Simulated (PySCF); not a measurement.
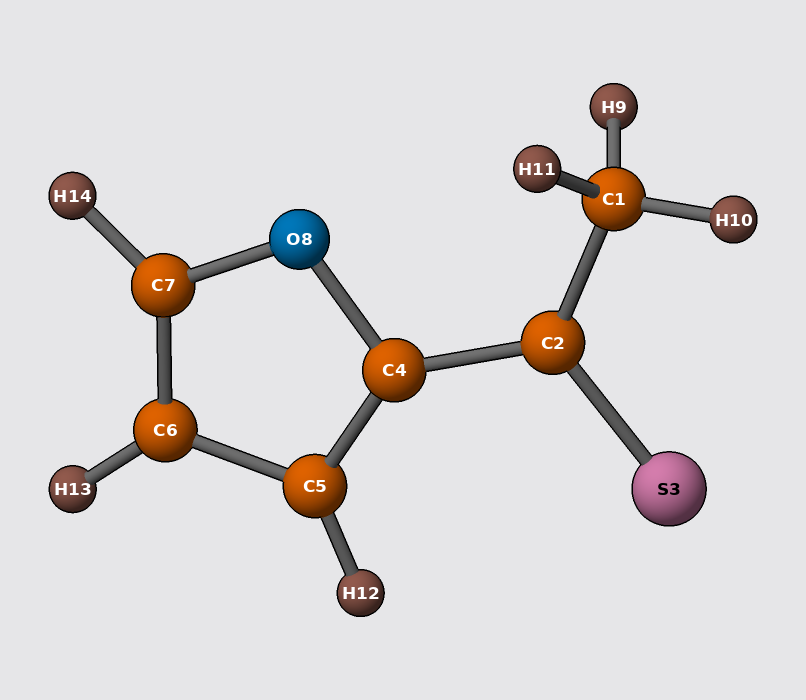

The questions are on isotropic NMR shieldings of the C atoms. Geometry: a frame of a GFN2-xTB molecular-dynamics simulation, not a minimum. Properties computed with GIAO PBE0/pcSseg-1 NMR shielding, non-relativistic, gas phase (PySCF 2.14.0).

Question: Which C atom is the most shielded (lowest chemical shift)?

Answer: C1 (145.4 ppm).

Question: Which C atom is the least shielded (highest chemical shift)?

Answer: C2 (−57.2 ppm).

Question: How wide is the range of C shifts?

Answer: 202.6 ppm.

List the isotropic NMR shieldings of the C atoms.

| atom | σ (ppm) |
| --- | --- |
| C1 | 145.4 |
| C2 | −57.2 |
| C4 | 13.1 |
| C5 | 54.8 |
| C6 | 62.6 |
| C7 | 25.6 |

The PBE0/pcSseg-1 NMR shielding run behind this (14 atoms in its input) took 53 s of wall time on one thread (processor not recorded).
